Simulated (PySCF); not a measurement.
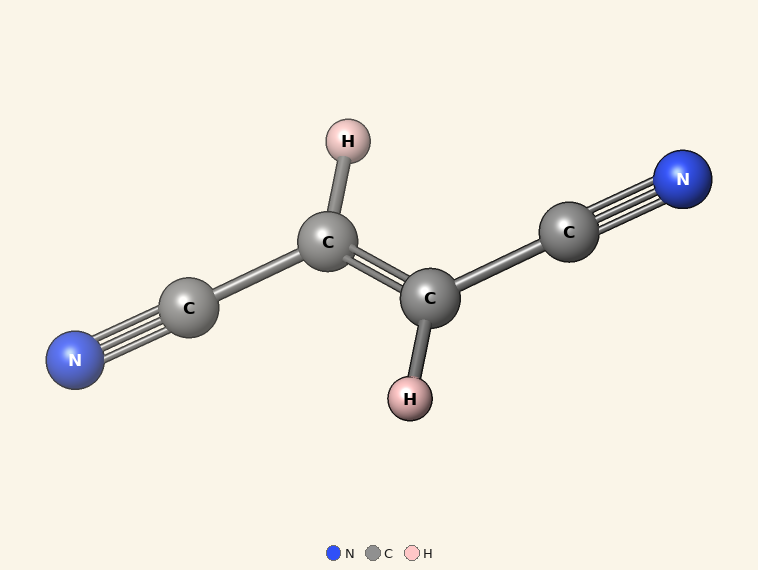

Orthographic view. Depth is shown by fading: the farther an atom, the more it takes the colour of the background. Computed geometry: PBE0-D3(BJ)/def2-SVP optimisation. No frequency run is at hand to confirm it as a minimum.

Give the standard InChI.

Answer. InChI=1S/C4H2N2/c5-3-1-2-4-6/h1-2H/b2-1+

Cost: the PBE0-D3(BJ)/def2-SVP geometry optimisation behind this (8 atoms in its input) took 23 s of wall time on one thread of Arm Neoverse V2, with a peak memory of 0.36 GiB. The host was shared with other jobs, which can slow a run.
